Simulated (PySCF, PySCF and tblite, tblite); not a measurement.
# C₄H₈F₂Se: conformers and averaged spectra, part 4 of 4

PySCF and tblite. Atoms count from 0. The steps go on from the part before.

## Step 15: Couplings, conformer 6: B3LYP/6-31G*+pcJ-1

The job: settings as JSON, then the geometry in Å.

```
{"job": {"xc": "B3LYP", "basis": {"default": "6-31G*", "H": "pcJ-1", "F": "pcJ-1"}, "nuclei": ["H", "F", "P", "Si", "B"], "kind": "j"}, "charge": 0, "multiplicity": 1}
F     -3.225119     0.270513     0.459590
C     -2.033291     0.717594    -0.007328
F     -2.221487     0.989998    -1.321239
C     -0.955221    -0.336881     0.181086
C      0.416520     0.193855    -0.231824
C      1.485353    -0.869266    -0.047257
Se     3.269769    -0.243820    -0.609217
H     -1.812329     1.669932     0.500353
H     -0.955657    -0.630630     1.232415
H     -1.223295    -1.207145    -0.421955
H      0.385512     0.504547    -1.278301
H      0.664826     1.071702     0.371143
H      1.286545    -1.741953    -0.671344
H      1.560683    -1.190094     0.992854
H      3.352776     0.809637     0.379984
```

What it wrote:

```text
coarse grid: 58432 points
cycle   1  E = -2758.1367130451  dE = -2.052e-01  |g| = 7.448e-01  |ddm| = 3.248e+00
cycle   2  E = -2758.0505793421  dE =  8.613e-02  |g| = 1.085e+00  |ddm| = 1.081e+00
cycle   3  E = -2758.2309571414  dE = -1.804e-01  |g| = 7.753e-02  |ddm| = 6.119e-01
cycle   4  E = -2758.2320354391  dE = -1.078e-03  |g| = 3.213e-02  |ddm| = 9.919e-02
cycle   5  E = -2758.2322703336  dE = -2.349e-04  |g| = 7.779e-03  |ddm| = 3.251e-02
cycle   6  E = -2758.2322824562  dE = -1.212e-05  |g| = 1.298e-03  |ddm| = 7.703e-03
cycle   7  E = -2758.2322828570  dE = -4.008e-07  |g| = 4.897e-04  |ddm| = 2.182e-03
final grid: 124096 points
cycle   8  E = -2758.2323089670  dE = -2.145e-08  |g| = 5.912e-04  |ddm| = 1.470e-03
cycle   9  E = -2758.2323089290  dE =  3.793e-08  |g| = 7.768e-04  |ddm| = 1.139e-03
cycle  10  E = -2758.2323090220  dE = -9.294e-08  |g| = 7.964e-05  |ddm| = 6.039e-04
cycle  11  E = -2758.2323090230  dE = -9.950e-10  |g| = 4.746e-06  |ddm| = 5.871e-05
converged SCF energy = -2758.2323090230

Indirect spin-spin couplings (Hz)
  i      j    bonds     total        FC       PSO       DSO        SD
  0 F    2 F    2    263.687    52.110   124.271    -0.594    87.900
  0 F    7 H    2     61.709    65.180     1.010    -0.908    -3.573
  0 F    8 H    3      4.623     3.624     1.261     0.195    -0.457
  0 F    9 H    3      5.896     6.208     0.041    -0.037    -0.316
  0 F   10 H    4     -2.601    -1.613     0.239    -1.124    -0.102
  0 F   11 H    4     -1.638    -1.445     0.578    -0.856     0.085
  2 F    7 H    2     63.783    67.228     0.962    -0.831    -3.576
  2 F    8 H    3     30.035    32.254    -0.112    -1.993    -0.114
  2 F    9 H    3     13.782    13.704     0.285     0.222    -0.429
  2 F   10 H    4      1.712     0.916    -0.387     1.399    -0.216
  2 F   11 H    4      0.567    -0.301     1.338    -0.233    -0.238
  2 F   12 H    5      0.185     0.147     0.259    -0.161    -0.060
  2 F   13 H    5      1.391     1.436     0.749    -0.763    -0.031
  7 H    8 H    3      1.060     1.106     0.173    -0.219         -
  7 H    9 H    3      8.704     9.603     1.781    -2.680         -
  7 H   11 H    4      0.470    -0.216    -1.325     2.011         -
  7 H   14 H    6      0.305     0.019    -0.101     0.387         -
  8 H    9 H    2    -13.820   -13.643     1.486    -1.664         -
  8 H   10 H    3     14.509    15.185     1.725    -2.401         -
  8 H   11 H    3      4.028     3.825     0.112     0.091         -
  8 H   13 H    4      0.540    -0.241    -1.048     1.829         -
  9 H   10 H    3      4.357     4.146     0.030     0.181         -
  9 H   11 H    3     13.484    14.162     1.717    -2.395         -
  9 H   12 H    4      0.559    -0.251    -1.119     1.929         -
  9 H   14 H    5     -0.375     0.083     0.564    -1.022         -
 10 H   11 H    2    -12.981   -13.210     1.506    -1.277         -
 10 H   12 H    3      4.818     4.322     0.142     0.355         -
 10 H   13 H    3     13.722    14.299     1.738    -2.315         -
 10 H   14 H    4     -0.409    -0.193     0.162    -0.378         -
 11 H   12 H    3     13.975    14.559     1.744    -2.327         -
 11 H   13 H    3      4.840     4.405     0.208     0.227         -
 11 H   14 H    4      1.342    -0.268    -1.094     2.703         -
 12 H   13 H    2    -12.116   -12.642     1.835    -1.308         -
 12 H   14 H    3     11.221    13.714     1.429    -3.921         -
 13 H   14 H    3      4.081     3.676    -0.066     0.471         -
```

Run time: 51 s. Hardware: 1 thread of Arm Neoverse V1, shared host; peak memory 1.1 GiB.

Key values: HOMO -6.33 eV, LUMO -0.18 eV; dipole 1.89 D.

## Step 16: Averages: properties at PBE0/pcSseg-1 in benzene

The job: settings as JSON, then the geometry in Å.

```
{"job": {"study": "conf", "smiles": "FC(F)CCC[SeH]", "search": {"seed": 7515, "n_embed": 200, "ff_keep": 26, "window": 3.0, "nmax": 6, "temps": [200, 250, 298.15, 350, 400], "t_ref": 298.15, "order": 0.002}, "level": {"nmr": {"xc": "PBE0", "basis": "pcSseg-1", "solvent": "benzene"}, "j": {"xc": "B3LYP", "basis": {"default": "6-31G*", "H": "pcJ-1", "F": "pcJ-1"}, "nuclei": ["H", "F", "P", "Si", "B"]}}, "kind": "conf"}, "charge": 0, "multiplicity": 1}
F     -2.724125    -0.245738     0.219484
C     -1.905443    -0.055333    -0.846288
F     -1.650506    -1.289763    -1.346031
C     -0.622992     0.644816    -0.430370
C      0.147856    -0.168895     0.607752
C      1.443219     0.504981     1.020725
Se     2.750706     0.683048    -0.453032
H     -2.477357     0.498707    -1.607043
H     -0.009795     0.786086    -1.322975
H     -0.886933     1.624181    -0.027693
H     -0.472834    -0.297721     1.498490
H      0.358228    -1.161111     0.200189
H      1.937681    -0.051111     1.817866
H      1.268321     1.527387     1.360605
H      2.839562    -0.736210    -0.713592
```

What it wrote:

```text
conformer  sym    E(xTB)   E(DFT)   G(298.15 K)  weight  dipole/D
    1     C1      0.093    0.213    0.101   0.2218    2.349
    2     C1      0.000    0.000    0.000   0.2629    1.125
    3     C1      0.339    0.478    0.383   0.1376    3.143
    4     C1      0.473    0.774    0.553   0.1034    0.961
    5     C1      0.405    0.222    0.208   0.1851    1.303
    6     C1      0.684    0.904    0.640   0.0892    2.120

mean shielding (ppm) by class
class atoms           200 K      250 K   298.15 K      350 K      400 K
  0 F  0,2          313.132    312.914    312.773    312.665    312.589
  1 C  1             62.892      62.86     62.842      62.83     62.823
  2 C  3            148.915      148.8    148.712    148.638    148.582
  3 C  4            156.368    156.051    155.826    155.644    155.509
  4 C  5            155.616    155.689    155.743    155.787    155.821
  5 Se 6           1858.281   1855.694   1853.745   1852.109   1850.873
  6 H  7             25.415     25.427     25.436     25.442     25.447
  7 H  8,9           29.551     29.567     29.578     29.587     29.595
  8 H  10,11         29.925     29.932     29.936     29.939     29.941
  9 H  12,13         28.986     28.996     29.004     29.011     29.016
 10 H  14            29.902     29.888     29.878      29.87     29.864
```

Wall time 7.7 min (1 thread of Arm Neoverse V1, shared host). This counts the runs that the step sums up.

The search (ETKDG and KDG, UFF, GFN2-xTB) embedded 200 structures, kept 35 distinct ones after the force field and 14 after xTB; 6 were carried on (window 3.0 kcal/mol at the search's own energies). Energies: PBE0/pcSseg-1 in benzene with D3(BJ).

Conformer by conformer (298 K):

```tsv
no.	group	mirror pair	ΔE xTB	ΔE DFT	ΔG	weight (%)	μ (D)	F0–C1–C3–C4 (°)	C1–C3–C4–C5 (°)	C3–C4–C5–Se6 (°)	C4–C5–Se6–H14 (°)	A, B, C (GHz)
1	C1	yes	0.09	0.21	0.10	22.2	2.35	-64	-178	66	65	4.45, 0.55, 0.50
2	C1	yes	0.00	0.00	0.00	26.3	1.12	60	179	-64	-59	4.50, 0.58, 0.55
3	C1	yes	0.34	0.48	0.38	13.8	3.14	-177	-179	64	58	3.86, 0.57, 0.56
4	C1	yes	0.47	0.77	0.55	10.3	0.96	-66	178	177	63	6.72, 0.43, 0.42
5	C1	yes	0.41	0.22	0.21	18.5	1.30	-178	-178	-67	78	4.55, 0.54, 0.49
6	C1	yes	0.68	0.90	0.64	8.9	2.12	-175	-180	179	63	6.70, 0.43, 0.42
```

Energies in kcal/mol. ΔG holds xTB vibrations and rotation, symmetry numbers and mirror pairs.

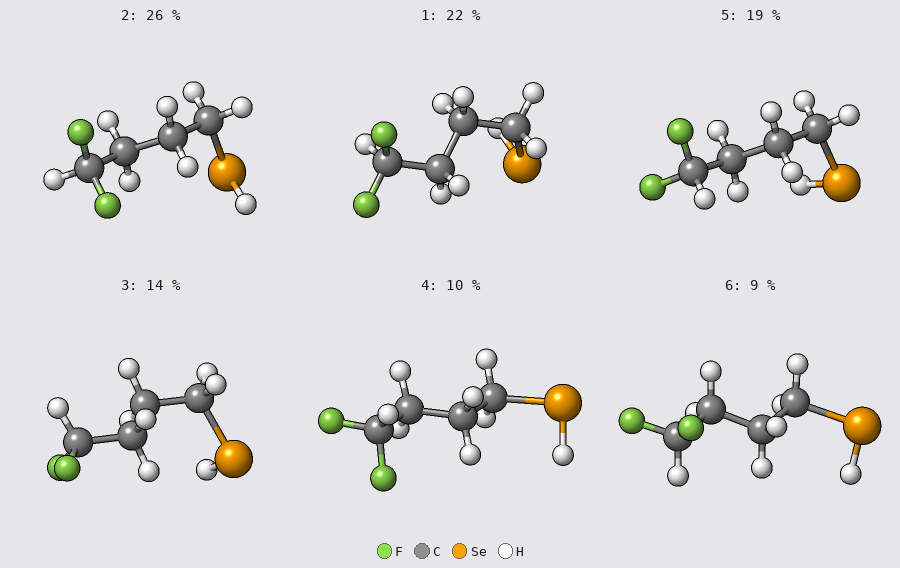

Conformers, most populated first.

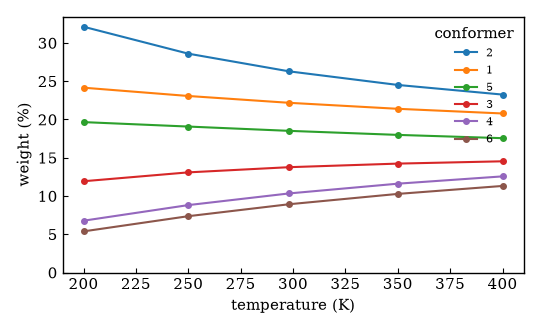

Weights against temperature.

Other ways of weighting, at the same temperature:

```tsv
scheme	2	1	5	3	4	6	mean μ (D)
DFT free energy	26	22	19	14	10	9	1.78
DFT energy, symmetry counted	30	21	21	13	8	7	1.74
DFT energy alone	30	21	21	13	8	7	1.74
xTB energy, symmetry counted	27	23	14	15	12	9	1.81
xTB free energy	23	24	12	15	15	11	1.83
lowest conformer only	100	0	0	0	0	0	1.12
equal weights	17	17	17	17	17	17	1.83
```

Shifts against references run at the same level (1H TMS 31.70, 77Se Me2Se 1784, 13C TMS 187.3, 19F CFCl3 172.7 ppm of shielding), by class of atoms, at 298 K:

```tsv
atoms	environment	no. 2	no. 1	no. 5	average
C1	sp3 CH bonded to 2 F	123.1	125.5	125.2	124.5
C3	sp3 CH2	37.9	38.3	38.3	38.6
C5	sp3 CH2 bonded to Se	32.2	32.0	31.2	31.6
C4	sp3 CH2	27.3	32.3	31.8	31.5
H7	hydrogen on an sp3 CH bonded to 2 F	6.54	6.15	6.17	6.27
H12, H13	hydrogen on an sp3 CH2 bonded to Se	2.76	2.75	2.75	2.70
H8, H9	hydrogen on an sp3 CH2	2.27	2.28	1.90	2.13
H14	hydrogen on a selenium bonded to C	1.60	1.71	2.18	1.83
H10, H11	hydrogen on an sp3 CH2	1.94	1.66	1.76	1.77
F0, F2	fluorine of a CF2 group	-145.4	-137.3	-138.0	-140.1
Se6	selenium bonded to C, H	-88	-76	-84	-70
```

Couplings (Hz, B3LYP/6-31G*+pcJ-1; one pair named for each class), from conformers that hold 100 % of the weight:

```tsv
pair	bonds	no. 2	no. 1	no. 5	average
F0–F2	2	250.1	264.7	263.8	260.5
F0–H7	2	63.4	62.9	62.8	63.0
H8–H9	2	-14.3	-13.9	-13.3	-13.9
H10–H11	2	-14.4	-13.9	-13.9	-13.8
H12–H13	2	-12.7	-12.9	-13.2	-12.7
F0–H8	3	32.7	8.2	8.5	14.9
F0–H9	3	2.3	20.5	19.3	14.8
H8–H10	3	13.1	13.5	13.8	13.5
H10–H12	3	9.4	9.2	9.3	8.4
H12–H14	3	7.3	7.8	8.9	7.8
H10–H13	3	3.4	3.0	3.1	5.3
H7–H8	3	1.9	5.2	5.1	4.3
H8–H11	3	4.1	4.3	4.2	4.2
F0–H10	4	1.0	-1.0	-1.1	-0.5
```

Effective distances for nuclear Overhauser effects, ⟨r⁻⁶⟩^(−1/6) over all pairs of two classes (Å): H10···H12 2.60; H7···H8 2.66; H8···H10 2.68; H7···H10 2.86; H8···H12 2.95; H12···H14 2.96; H10···H14 3.05; H8···H14 3.30.

## Step 17: Summary of results

What follows sums up all 4 parts.

```
                                      quantity                                                value
                                    conformers  6; the first in weight is no. 2 (C1), 26 % at 298 K
                       root-mean-square dipole                                               1.93 D
averaged 13C shifts (PBE0/pcSseg-1 in benzene)                          124.5, 38.6, 31.6, 31.5 ppm
 averaged 1H shifts (PBE0/pcSseg-1 in benzene)                     6.27, 2.70, 2.13, 1.83, 1.77 ppm
averaged 19F shifts (PBE0/pcSseg-1 in benzene)                                           -140.1 ppm
```

What this shows: At 298 K conformer 2 holds 26 % of the ensemble (32 % at 200 K, 23 % at 400 K). Among conformers over 5 %, C4 differs by 8.6 ppm, while the average moves by 0.9 ppm from 200 to 400 K. Among vicinal couplings, F0–H8 differs most between the conformers listed (32.7 for no. 2, 8.2 for no. 1, 8.5 for no. 5; average 14.9 Hz). Protons on O, N, S or Se exchange and bind to solvent, so their values hold for the lone molecule only. The search was capped, so conformers may be missing. Spin-orbit coupling is left out, which matters at and beside the heavy atoms.
